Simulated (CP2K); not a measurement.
# Cyclopentanone: bond lengths and angles

Cyclopentanone (C₅H₈O), its geometry optimised with PBE in CP2K. Hydrogen atoms carry no label.

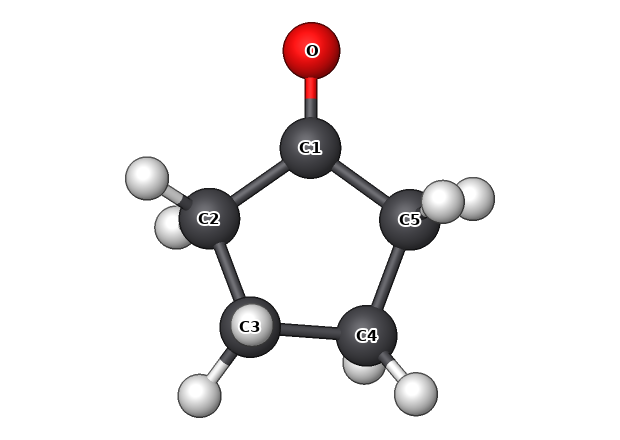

The atoms other than hydrogen don't lie in one plane. Among the bonds without hydrogen the shortest is an O–C bond with 1.220 Å, the longest a C–C bond with 1.546 Å.

| bond | length (Å) |
| --- | --- |
| O–C1 | 1.220 |
| C1–C2 | 1.531 |
| C1–C5 | 1.531 |
| C2–C3 | 1.536 |
| C3–C4 | 1.546 |
| C4–C5 | 1.535 |

| angle | degrees |
| --- | --- |
| O–C1–C2 | 125.7 |
| O–C1–C5 | 125.8 |
| C2–C1–C5 | 108.5 |
| C1–C2–C3 | 104.9 |
| C2–C3–C4 | 104.0 |
| C3–C4–C5 | 104.1 |
| C1–C5–C4 | 104.8 |

Cost of the run (CP2K, relaxation, PBE, C5H8O, 14 atoms, basis TZV2P-MOLOPT): 2.7 min of wall time on 2 threads of Arm Neoverse V2, shared host.
